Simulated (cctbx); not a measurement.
# What bonding does to the structure factors of CoTe

CoTe, hexagonal, space group P6₃/mmc (No. 194); a = 3.898 Å and c = 5.283 Å. Static structure factors of the conventional cell, from a PBE density from GPAW (a 450 eV cutoff and 7 × 7 × 5 k-points), are set against those of free spherical atoms at the same places. The cell and the atoms were relaxed with PBE first. The run is spin-polarised and started ferromagnetic. The right panel gives the relative changes of the structure factors for X-rays and for electrons, without the weakest reflections.

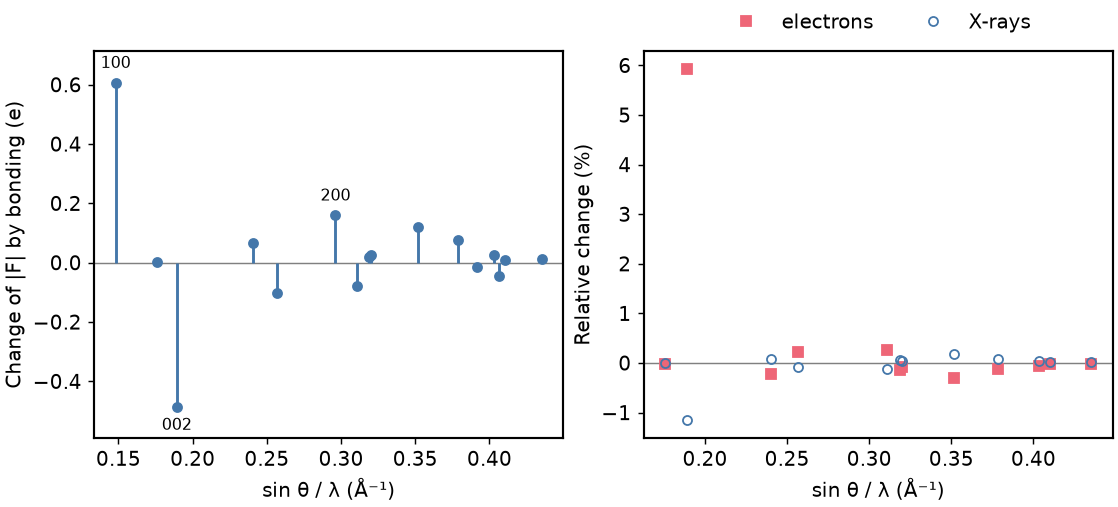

The largest change is on 100, which superposed free atoms leave at 0.90 e and the crystal lifts to 1.51 e. Past 0.30 Å⁻¹ no reflection shown changes by more than 0.16 e. Bonding rearranges the outer electrons, which are spread out and therefore scatter to small angles alone. Electrons feel the nuclei and the electrons together, and at low angles the two nearly cancel, so the same change of density weighs more: for electrons the structure factor of 002 changes by 5.9 %, for X-rays by −1.2 %.

Values given without a source come from calculations.

Wall times in the study that this comes from, which may hold more runs than are used here (CoTe), on shared hosts:

| program | run | level | atoms | k-mesh | cutoff | hardware | wall time |
| --- | --- | --- | --- | --- | --- | --- | --- |
| GPAW | SCF and density | PBE, spin-polarised | 4 | 7×7×5 | 450 eV | 4 MPI ranks of Arm Neoverse V1 | 28 s |
| cctbx | structure factors | – | – | – | – | 1 thread of Arm Neoverse V1 | 0.38 s |

Each time is that of one step. Some steps read the files of earlier runs, which need not all be listed here.
